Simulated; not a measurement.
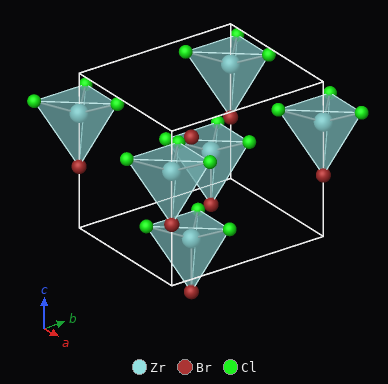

View slightly off an axis, drawn as a polyhedral model. The frame is the conventional unit cell; atoms at its boundary are shown with their periodic copies. A few atoms beyond the faces are included.

ZrBrCl₃, space group R3m (No. 160), a = 11.148 Å, b = 11.148 Å, c = 7.224 Å, α = 90.00°, β = 90.00°, γ = 120.00°. The model was built from a structure type filled with these elements by a generator (whether the compound takes this form wasn't checked). Earlier steps of the study, as a rule a relaxation of our own, may have changed the cell and positions, so they can lie some per cent off the listed ones. A calculation with the program used it as input.

This one geometry was computed with an electronic-structure code (DFT, plane waves, PAW) at three levels of theory: r2SCAN, PBEsol and PBE.

How does the band gap change with the level of theory?

PBEsol: a gap of 4.07 eV, direct; PBE: a gap of 4.09 eV, direct; r2SCAN: a gap of 4.55 eV, direct.

Collect the results in a table.

| level | cutoff (eV) | k-mesh of the run's cell | gap (eV) | pressure (GPa) |
| --- | --- | --- | --- | --- |
| r2SCAN | 500 | 6×6×6 | 4.55 | -0.3 |
| PBEsol | 420 | 6×6×6 | 4.07 | -0.6 |
| PBE | 420 | 6×6×6 | 4.09 | 0.0 |

Gaps are taken on the k-mesh, the band path or extra points of each run.

Wall time of the runs with 5 atoms in the input: PBE single point, 2.8 min; PBEsol single point, 3 min; r2SCAN single point, 3.4 min. They ran on one thread of Intel Xeon Platinum 8375C (Ice Lake). The times give a sense of scale, and aren't a controlled comparison. The hosts were shared, so the times are rough. The program was a development build.
